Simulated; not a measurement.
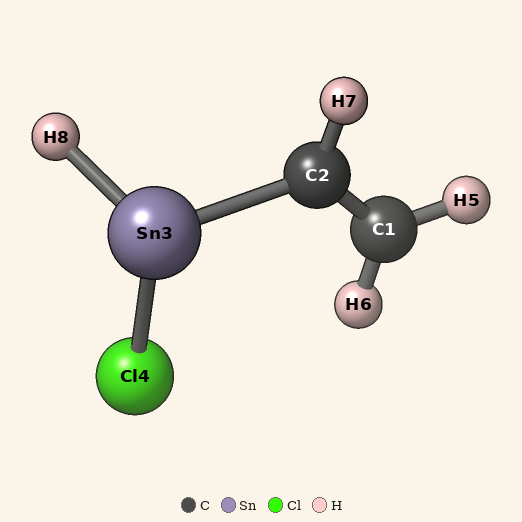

Atoms carry their numbers in the input. State: neutral, doublet. The geometry was computed by an optimisation with PBE-D4/def2-SVP. No frequency run is at hand to confirm it as a minimum.

How are the neighbours of atom 2 arranged?

Answer. C2 has 3 neighbours (C1 at 1.34, Sn3 at 2.17, H7 at 1.11 Å); the arrangement is trigonal planar.

How are the neighbours of atom 3 arranged?

Answer. Sn3 has 3 neighbours (C2 at 2.17, Cl4 at 2.40, H8 at 1.76 Å); the arrangement is trigonal pyramidal.

Describe the coordination of atom 1.

Answer. C1 has 3 neighbours (C2 at 1.34, H5 at 1.11, H6 at 1.10 Å); the arrangement is trigonal planar.

What is the dihedral angle C1–C2–Sn3–Cl4?

Answer. 10° in size, that is syn (eclipsed).

Time and hardware: the run behind this (8 atoms in its input) took 19 s (wall time) on 4 threads of Arm Neoverse V2. The host was shared, and the program was a development build.
